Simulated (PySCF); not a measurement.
## Geometry relaxation, with input and output: C₁₀H₁₀F₄N₂Zr (part 2 of 2)

Continued. System: C₁₀H₁₀F₄N₂Zr (cis-Zr(py)2F4). Method: PBE0-D3(BJ)/def2-SVP geometry optimisation, gas phase (PySCF 2.14.0). It belongs to a series of runs on one base structure; here: cis, py.

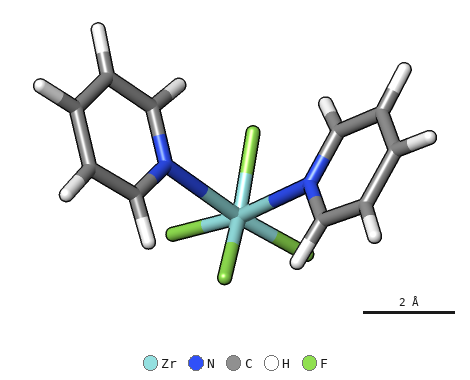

*The geometry at step 23 of the log (stick view, seen at a tilt).*

**Trajectory as extended XYZ, continued**
```
27
Properties=species:S:1:pos:R:3:forces:R:3 step=16 energy=-25627.53913
Zr   -1.6534    0.0114   -1.5143   -0.1653   0.0365  -0.3928
N    -1.4663    0.0829    0.9026    0.0706  -0.2159  -0.1042
C    -1.3504    1.2662    1.5131   -0.0194   0.1268  -0.0332
C    -1.3845    1.4021    2.8967    0.0131   0.0578  -0.0141
C    -1.5536    0.2598    3.6687   -0.0008  -0.0696  -0.1333
C    -1.6657   -0.9678    3.0194   -0.0081  -0.4319   0.1273
C    -1.6074   -1.0388    1.6314    0.0186   0.7152   0.1886
H    -1.2339    2.1284    0.8472   -0.0114  -0.0692   0.0362
H    -1.2856    2.3894    3.3506   -0.0026   0.0112  -0.0131
H    -1.5966    0.3193    4.7590   -0.0036  -0.0141  -0.0123
H    -1.7964   -1.8867    3.5935    0.0031  -0.0280   0.0151
H    -1.6732   -1.9736    1.0692   -0.0253   0.0363   0.0101
F    -1.5701   -0.1157   -3.4308    0.1055  -0.0159   0.0104
N     0.7770   -0.0606   -1.5182    0.0701   0.1925  -0.0408
C     1.3780   -1.2559   -1.4660   -0.1967   0.0192   0.0188
C     2.7483   -1.4170   -1.6122    0.0110  -0.2326   0.0163
C     3.5267   -0.2915   -1.8263   -0.0267   0.1078   0.0034
C     2.8945    0.9462   -1.8764    0.0828   0.6825  -0.0832
C     1.5145    1.0498   -1.7204    0.1280  -0.9175   0.1932
H     0.7068   -2.1031   -1.3015    0.0178  -0.0070  -0.0101
H     3.1854   -2.4153   -1.5621   -0.0014  -0.0148   0.0038
H     4.6095   -0.3721   -1.9492   -0.0103   0.0307  -0.0080
H     3.4785    1.8556   -2.0386   -0.0137  -0.0067  -0.0020
H     0.9629    1.9933   -1.7267    0.0448  -0.0320  -0.0711
F    -3.5569    0.1330   -1.2915   -0.0490   0.0243   0.1539
F    -1.1493    1.9040   -1.3212   -0.0893   0.0408   0.1318
F    -1.3913   -1.8890   -1.0758    0.0581  -0.0264   0.0094
27
Properties=species:S:1:pos:R:3:forces:R:3 step=18 energy=-25627.58525
Zr   -1.6595    0.0012   -1.5207   -0.0889  -0.0762  -0.1816
N    -1.4769    0.1058    0.9054    0.0762  -0.0064   0.0883
C    -1.3500    1.2864    1.5230   -0.0330   0.0628  -0.0022
C    -1.3841    1.4120    2.9080    0.0002   0.0234  -0.0696
C    -1.5648    0.2674    3.6768   -0.0015  -0.0606   0.0132
C    -1.6905   -0.9609    3.0321    0.0294  -0.0479   0.0048
C    -1.6317   -1.0012    1.6436   -0.0345   0.0472   0.0014
H    -1.2282    2.1481    0.8622    0.0112   0.0032  -0.0022
H    -1.2784    2.3965    3.3665    0.0001   0.0036  -0.0026
H    -1.6073    0.3297    4.7667    0.0002  -0.0029   0.0072
H    -1.8307   -1.8850    3.5954    0.0021  -0.0038  -0.0030
H    -1.7124   -1.9331    1.0787   -0.0114  -0.0094   0.0044
F    -1.5641   -0.1189   -3.4360    0.0802   0.0201  -0.0150
N     0.7863   -0.1135   -1.5351   -0.0523  -0.1002  -0.0223
C     1.4039   -1.2996   -1.4845    0.1191   0.0335  -0.0072
C     2.7834   -1.4179   -1.6262   -0.0282   0.0236  -0.0023
C     3.5395   -0.2652   -1.8320    0.0011  -0.0030   0.0033
C     2.8920    0.9679   -1.8869    0.0225  -0.2282  -0.0047
C     1.5118    0.9917   -1.7349   -0.0745   0.2302   0.0938
H     0.7532   -2.1633   -1.3270   -0.0057  -0.0042   0.0019
H     3.2495   -2.4036   -1.5786    0.0117   0.0075  -0.0024
H     4.6241   -0.3274   -1.9490    0.0093  -0.0096  -0.0011
H     3.4406    1.8964   -2.0474    0.0090   0.0177  -0.0017
H     0.9454    1.9265   -1.7520   -0.0181  -0.0245  -0.0308
F    -3.5609    0.1295   -1.2791   -0.0123   0.0051   0.0995
F    -1.1512    1.8826   -1.2689   -0.0556   0.0594   0.0059
F    -1.3918   -1.8976   -1.0797    0.0436   0.0399   0.0251
27
Properties=species:S:1:pos:R:3:forces:R:3 step=20 energy=-25627.59176
Zr   -1.6849    0.0080   -1.5354   -0.0803   0.0185  -0.0237
N    -1.4749    0.1079    0.9004    0.0558   0.0338  -0.1358
C    -1.3748    1.2934    1.5151   -0.0148  -0.0684   0.0496
C    -1.3839    1.4082    2.9004   -0.0041  -0.0455   0.0161
C    -1.5066    0.2503    3.6657   -0.0009   0.0265  -0.0018
C    -1.6081   -0.9790    3.0189    0.0248  -0.0251   0.0117
C    -1.5817   -1.0093    1.6292   -0.0327   0.1105   0.0477
H    -1.2900    2.1602    0.8546   -0.0055  -0.0218   0.0039
H    -1.3018    2.3927    3.3643   -0.0005  -0.0064   0.0068
H    -1.5242    0.3069    4.7570   -0.0008  -0.0075  -0.0015
H    -1.7060   -1.9106    3.5785    0.0014  -0.0012   0.0171
H    -1.6517   -1.9380    1.0571    0.0057  -0.0009   0.0157
F    -1.5774   -0.1134   -3.4510    0.0567   0.0336   0.0065
N     0.7619   -0.1087   -1.5449    0.0224   0.0259   0.0102
C     1.3801   -1.2955   -1.5111   -0.0139  -0.0230   0.0041
C     2.7592   -1.4178   -1.6368   -0.0040  -0.0053   0.0009
C     3.5211   -0.2651   -1.8058    0.0343   0.0011  -0.0042
C     2.8767    0.9686   -1.8409   -0.0316   0.0041   0.0013
C     1.4929    1.0012   -1.7054   -0.0297   0.0288   0.0162
H     0.7250   -2.1604   -1.3797    0.0062   0.0030   0.0011
H     3.2215   -2.4058   -1.6057   -0.0010   0.0013   0.0011
H     4.6071   -0.3275   -1.9104   -0.0006   0.0005  -0.0020
H     3.4329    1.8986   -1.9736   -0.0160  -0.0158   0.0047
H     0.9266    1.9356   -1.7194   -0.0030   0.0170   0.0000
F    -3.5841    0.1362   -1.2674    0.0235  -0.0552   0.0546
F    -1.2282    1.8993   -1.2486    0.0567  -0.0225  -0.0885
F    -1.3792   -1.8817   -1.0846   -0.0480  -0.0060  -0.0120
27
Properties=species:S:1:pos:R:3:forces:R:3 step=21 energy=-25627.59661
Zr   -1.6998    0.0016   -1.5466   -0.0642   0.0080  -0.0563
N    -1.4743    0.1032    0.8885    0.0293   0.0132  -0.0750
C    -1.3771    1.2873    1.5048    0.0027  -0.0200   0.0352
C    -1.3708    1.3998    2.8904    0.0034  -0.0125   0.0261
C    -1.4727    0.2414    3.6580   -0.0011   0.0187  -0.0037
C    -1.5717   -0.9882    3.0116    0.0151   0.0278  -0.0006
C    -1.5651   -1.0125    1.6215   -0.0066  -0.0092   0.0075
H    -1.3035    2.1558    0.8451   -0.0069  -0.0111   0.0045
H    -1.2899    2.3844    3.3541   -0.0036  -0.0030   0.0042
H    -1.4754    0.2970    4.7494   -0.0001   0.0015  -0.0025
H    -1.6532   -1.9215    3.5713    0.0010   0.0028  -0.0008
H    -1.6326   -1.9427    1.0525   -0.0065  -0.0087  -0.0063
F    -1.5950   -0.1246   -3.4608    0.0547   0.0286  -0.0133
N     0.7450   -0.1026   -1.5450    0.0601   0.0018   0.0044
C     1.3672   -1.2879   -1.5174   -0.0402  -0.0192   0.0136
C     2.7474   -1.4071   -1.6314   -0.0020  -0.0167   0.0070
C     3.5088   -0.2515   -1.7794    0.0220   0.0058  -0.0051
C     2.8605    0.9801   -1.8066   -0.0073   0.0341  -0.0091
C     1.4754    1.0109   -1.6872   -0.0045  -0.0156   0.0387
H     0.7136   -2.1557   -1.3975    0.0008  -0.0030  -0.0070
H     3.2107   -2.3947   -1.6051   -0.0016  -0.0006  -0.0010
H     4.5961   -0.3096   -1.8730   -0.0025  -0.0004  -0.0008
H     3.4167    1.9127   -1.9208   -0.0154  -0.0131   0.0001
H     0.9100    1.9456   -1.6947   -0.0176   0.0053  -0.0108
F    -3.5974    0.1356   -1.2722    0.0123  -0.0314   0.0641
F    -1.2171    1.8896   -1.2836   -0.0182   0.0154  -0.0267
F    -1.4084   -1.8921   -1.1055   -0.0029   0.0016   0.0135
27
Properties=species:S:1:pos:R:3:forces:R:3 step=23 energy=-25627.60496
Zr   -1.7506   -0.0125   -1.5782    0.0158   0.0354  -0.0198
N    -1.4633    0.0858    0.8516   -0.0101   0.0086   0.1046
C    -1.3952    1.2671    1.4785    0.0108   0.0443  -0.0849
C    -1.3376    1.3756    2.8629   -0.0034   0.0170   0.0049
C    -1.3522    0.2123    3.6271    0.0039   0.0002   0.0118
C    -1.4227   -1.0153    2.9754   -0.0103  -0.0222  -0.0254
C    -1.4784   -1.0335    1.5857    0.0263  -0.0536  -0.0374
H    -1.3866    2.1414    0.8233    0.0023   0.0185  -0.0004
H    -1.2853    2.3610    3.3288    0.0002   0.0041  -0.0087
H    -1.3102    0.2625    4.7179    0.0001  -0.0023   0.0009
H    -1.4377   -1.9543    3.5312   -0.0027  -0.0035  -0.0056
H    -1.5331   -1.9643    1.0156   -0.0033  -0.0069   0.0055
F    -1.6318   -0.1223   -3.4935    0.0156   0.0114   0.0120
N     0.6945   -0.0922   -1.5498   -0.0526  -0.0340   0.0341
C     1.3245   -1.2738   -1.5503    0.0068   0.0312  -0.0038
C     2.7088   -1.3758   -1.6259    0.0137   0.0227  -0.0010
C     3.4624   -0.2066   -1.7001   -0.0260  -0.0051   0.0027
C     2.8019    1.0196   -1.6951   -0.0006   0.0104  -0.0041
C     1.4132    1.0346   -1.6202    0.0402  -0.0545  -0.0060
H     0.6761   -2.1512   -1.4868   -0.0034   0.0027   0.0027
H     3.1815   -2.3594   -1.6281    0.0008   0.0037   0.0002
H     4.5525   -0.2509   -1.7626   -0.0009   0.0044   0.0015
H     3.3504    1.9607   -1.7514    0.0165   0.0165  -0.0057
H     0.8341    1.9617   -1.6154    0.0123  -0.0116   0.0053
F    -3.6401    0.1066   -1.2487   -0.0028  -0.0441   0.0214
F    -1.2904    1.8827   -1.3254   -0.0288   0.0083   0.0026
F    -1.4372   -1.9053   -1.1460   -0.0204  -0.0018  -0.0074
27
Properties=species:S:1:pos:R:3:forces:R:3 step=25 energy=-25627.61019
Zr   -1.7750   -0.0329   -1.5837    0.0066   0.0491   0.0000
N    -1.4544    0.0668    0.8377   -0.0209  -0.0225   0.0040
C    -1.4058    1.2490    1.4644    0.0189  -0.0012  -0.0423
C    -1.3262    1.3544    2.8480   -0.0006  -0.0126   0.0071
C    -1.2965    0.1869    3.6062   -0.0013   0.0066  -0.0050
C    -1.3490   -1.0403    2.9507   -0.0126  -0.0561  -0.0011
C    -1.4297   -1.0590    1.5624    0.0274   0.0798   0.0198
H    -1.4300    2.1253    0.8118   -0.0026  -0.0007  -0.0038
H    -1.2905    2.3391    3.3171   -0.0012  -0.0004  -0.0047
H    -1.2351    0.2337    4.6963   -0.0016  -0.0073  -0.0024
H    -1.3325   -1.9806    3.5041    0.0015  -0.0047   0.0053
H    -1.4745   -1.9880    0.9883    0.0003   0.0024   0.0068
F    -1.6443   -0.0871   -3.5005   -0.0063  -0.0236   0.0001
N     0.6677   -0.0884   -1.5446    0.0305   0.0583   0.0547
C     1.3196   -1.2576   -1.5617   -0.0446  -0.0085  -0.0079
C     2.7058   -1.3355   -1.6251    0.0128   0.0073  -0.0021
C     3.4407   -0.1537   -1.6688   -0.0043  -0.0073  -0.0012
C     2.7599    1.0605   -1.6453   -0.0137   0.0520   0.0072
C     1.3704    1.0515   -1.5820    0.0253  -0.0840  -0.0499
H     0.6860   -2.1472   -1.5226   -0.0046   0.0001   0.0027
H     3.1945   -2.3111   -1.6429   -0.0021   0.0007   0.0017
H     4.5318   -0.1793   -1.7228   -0.0009   0.0058   0.0018
H     3.2939    2.0118   -1.6791   -0.0009  -0.0016  -0.0005
H     0.7774    1.9693   -1.5681    0.0008  -0.0021   0.0135
F    -3.6603    0.0212   -1.2140   -0.0003  -0.0204  -0.0151
F    -1.3604    1.8733   -1.3263   -0.0026  -0.0052   0.0128
F    -1.4363   -1.9278   -1.1790   -0.0030  -0.0038  -0.0016
27
Properties=species:S:1:pos:R:3:forces:R:3 step=26 energy=-25627.61137
Zr   -1.7815   -0.0361   -1.5884   -0.0267   0.0238  -0.0369
N    -1.4546    0.0616    0.8279   -0.0119  -0.0097  -0.0272
C    -1.4094    1.2440    1.4528    0.0127   0.0190   0.0457
C    -1.3201    1.3471    2.8369    0.0004  -0.0311  -0.0103
C    -1.2771    0.1782    3.5934   -0.0017   0.0025   0.0000
C    -1.3249   -1.0503    2.9384   -0.0052   0.0355   0.0083
C    -1.4140   -1.0635    1.5512    0.0139  -0.0206   0.0028
H    -1.4448    2.1207    0.8008   -0.0029  -0.0114   0.0069
H    -1.2873    2.3315    3.3069   -0.0019  -0.0038   0.0005
H    -1.2085    0.2242    4.6832   -0.0024   0.0003  -0.0020
H    -1.2976   -1.9914    3.4902    0.0030   0.0014  -0.0007
H    -1.4533   -1.9918    0.9758   -0.0068  -0.0021  -0.0008
F    -1.6458   -0.0919   -3.5053    0.0067  -0.0094   0.0119
N     0.6608   -0.0806   -1.5379   -0.0063   0.0182   0.0345
C     1.3116   -1.2498   -1.5571    0.0254   0.0010  -0.0066
C     2.6991   -1.3240   -1.6133   -0.0090   0.0144   0.0002
C     3.4320   -0.1402   -1.6473    0.0122  -0.0017  -0.0014
C     2.7511    1.0747   -1.6232    0.0142  -0.0218  -0.0046
C     1.3624    1.0593   -1.5686   -0.0406  -0.0023  -0.0185
H     0.6781   -2.1397   -1.5245    0.0032   0.0021   0.0007
H     3.1898   -2.2986   -1.6323    0.0029   0.0030   0.0009
H     4.5237   -0.1646   -1.6939   -0.0027   0.0024  -0.0002
H     3.2838    2.0270   -1.6508   -0.0061  -0.0094   0.0025
H     0.7655    1.9745   -1.5511    0.0054   0.0111   0.0021
F    -3.6702   -0.0084   -1.2322    0.0162   0.0009  -0.0016
F    -1.3856    1.8735   -1.3216    0.0074  -0.0117  -0.0120
F    -1.4359   -1.9312   -1.1894    0.0004  -0.0006   0.0057
27
Properties=species:S:1:pos:R:3:forces:R:3 step=28 energy=-25627.61133
Zr   -1.7597   -0.0340   -1.5819   -0.0027  -0.0155  -0.0145
N    -1.4548    0.0594    0.8400   -0.0048  -0.0172   0.0071
C    -1.3981    1.2389    1.4700    0.0027   0.0097  -0.0049
C    -1.3356    1.3382    2.8554   -0.0011   0.0042  -0.0033
C    -1.3336    0.1688    3.6111    0.0007  -0.0057  -0.0028
C    -1.3913   -1.0565    2.9519   -0.0001  -0.0109  -0.0012
C    -1.4503   -1.0676    1.5626    0.0063   0.0180   0.0060
H    -1.4053    2.1173    0.8199   -0.0016   0.0006  -0.0004
H    -1.2932    2.3212    3.3273   -0.0009  -0.0005   0.0000
H    -1.2890    0.2116    4.7021   -0.0008  -0.0005  -0.0009
H    -1.3938   -1.9987    3.5024    0.0000  -0.0018  -0.0015
H    -1.4957   -1.9943    0.9851   -0.0042  -0.0043   0.0019
F    -1.6119   -0.1058   -3.4971    0.0030   0.0033  -0.0005
N     0.6823   -0.0754   -1.5312   -0.0120   0.0060   0.0068
C     1.3371   -1.2426   -1.5333   -0.0021  -0.0114   0.0058
C     2.7235   -1.3154   -1.6091   -0.0042  -0.0041   0.0009
C     3.4528   -0.1318   -1.6834   -0.0007   0.0108   0.0016
C     2.7676    1.0807   -1.6780    0.0056   0.0065  -0.0134
C     1.3794    1.0649   -1.6028    0.0098   0.0004   0.0144
H     0.7067   -2.1332   -1.4710   -0.0002   0.0010  -0.0012
H     3.2162   -2.2891   -1.6121   -0.0001   0.0006   0.0004
H     4.5435   -0.1537   -1.7462    0.0003   0.0010   0.0003
H     3.2969    2.0331   -1.7363   -0.0005   0.0022  -0.0002
H     0.7824    1.9803   -1.5963    0.0017   0.0003  -0.0030
F    -3.6501   -0.0090   -1.2384   -0.0034   0.0100   0.0016
F    -1.3617    1.8747   -1.3180    0.0000  -0.0019   0.0028
F    -1.4172   -1.9275   -1.1724    0.0095  -0.0008  -0.0019
```

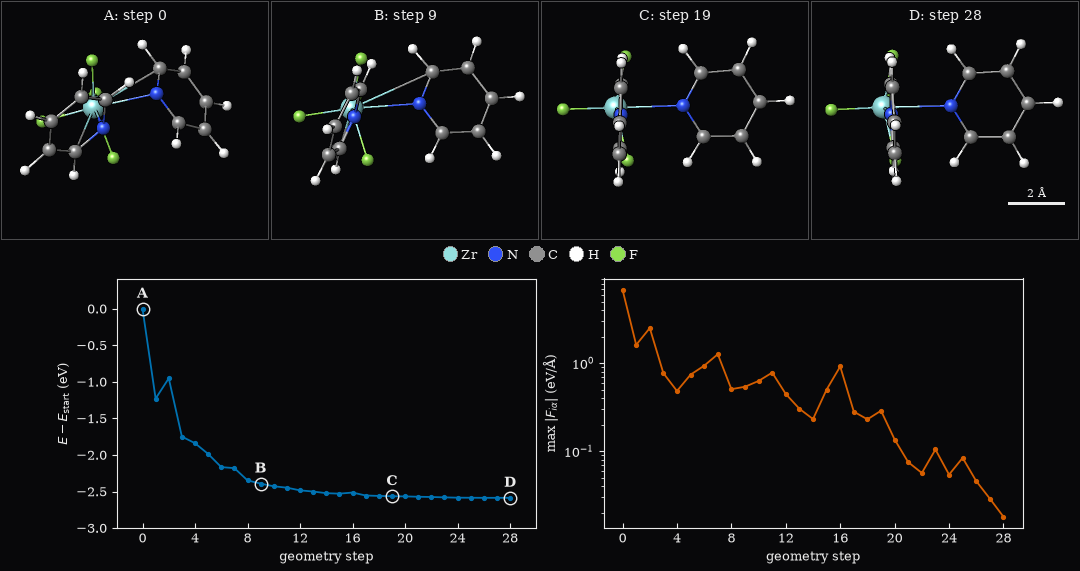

*Frames of the relaxation (ball-and-stick view, seen at a tilt) above the curves, on which the letters mark them (steps are counted from 0).*

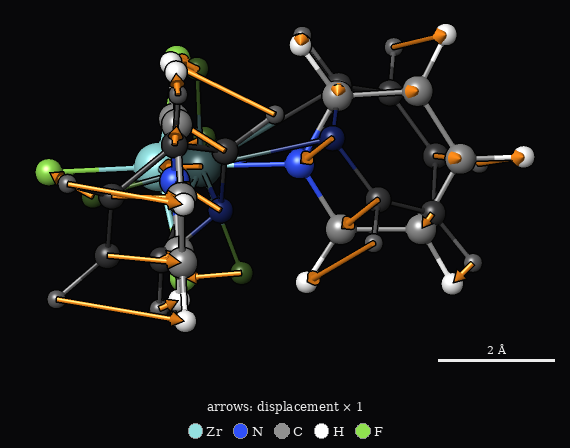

*Start (faint) and end (solid) with the displacements as orange arrows, at true length (ball-and-stick view, seen at a tilt). The two geometries are laid on each other by the best rigid fit.*

After 28 geometry steps the energy has fallen by 2.586 eV. The largest force component goes from 6.8 to 0.018 eV/Å. The atom that moves furthest after the best rigid fit is H23 (2.34 Å). Largest moves by element: H 2.34 Å, C 1.38 Å, F 1.06 Å, Zr 1.04 Å, N 1.03 Å. Distances before and after: Zr1–C19 2.875 → 3.326 Å, Zr1–C7 2.882 → 3.324 Å, Zr1–N14 2.252 → 2.443 Å, Zr1–N2 2.320 → 2.443 Å. Among the angles that change: Zr1–N2–C7 101.9° → 120.2°, Zr1–N14–C19 103.4° → 120.3°, C3–C4–H9 131.3° → 119.8°. (Atoms are counted from 1 in the order of the input.)

The run was set up as follows.

**The input**
```
{"job": {"xc": "PBE0", "basis": "def2-SVP", "d3": "d3bj", "grid": 1, "maxiter": 40, "shake": 0.03, "kind": "geom"}, "charge": 0, "multiplicity": 1}
Zr    -0.913980    -0.088970    -0.960320
N     -0.805410    -0.331050     1.344920
C     -0.685190     0.811420     2.006410
C     -1.452430     1.295840     2.938140
C     -2.715040     0.531390     3.134270
C     -2.882190    -0.629360     2.476120
C     -1.858200    -1.046780     1.588090
H      0.340140     1.376980     1.814950
H     -1.386260     2.233770     3.528470
H     -3.468330     0.891950     3.887090
H     -3.774950    -1.261480     2.657950
H     -1.948490    -1.975250     1.060270
F     -0.892870     0.205830    -2.875930
N      1.292960     0.318780    -0.770530
C      2.032860    -0.839430    -0.598860
C      2.993460    -1.223000    -1.478040
C      3.226440    -0.501930    -2.664340
C      2.484590     0.658040    -2.834300
C      1.579210     1.003240    -1.886260
H      1.759800    -1.323720     0.334370
H      3.486630    -2.176250    -1.335160
H      3.960270    -0.935140    -3.418880
H      2.686360     1.277280    -3.798310
H      1.003240     1.959550    -2.013090
F     -2.800530    -0.249260    -0.794310
F     -0.948380     1.853450    -0.472600
F     -0.466330    -1.881520    -0.849700
```

The first line tells a small driver script what to run in PySCF; the rest is the geometry in Å.

Run as:
```bash
OMP_NUM_THREADS=2 python <driver script> task.json out
```

**Results in brief**

| quantity | value |
| --- | --- |
| outcome | converged |
| total energy | −941.797353 hartree |
| dipole moment | 9.51 D |
| hardware | 2 CPU threads, shared host |
| wall time | 13 min (CPU time 32 min) |
| peak memory | 2.9 GiB |

Hardware: 2 threads of AMD EPYC 9R45. The machine was shared with other jobs.
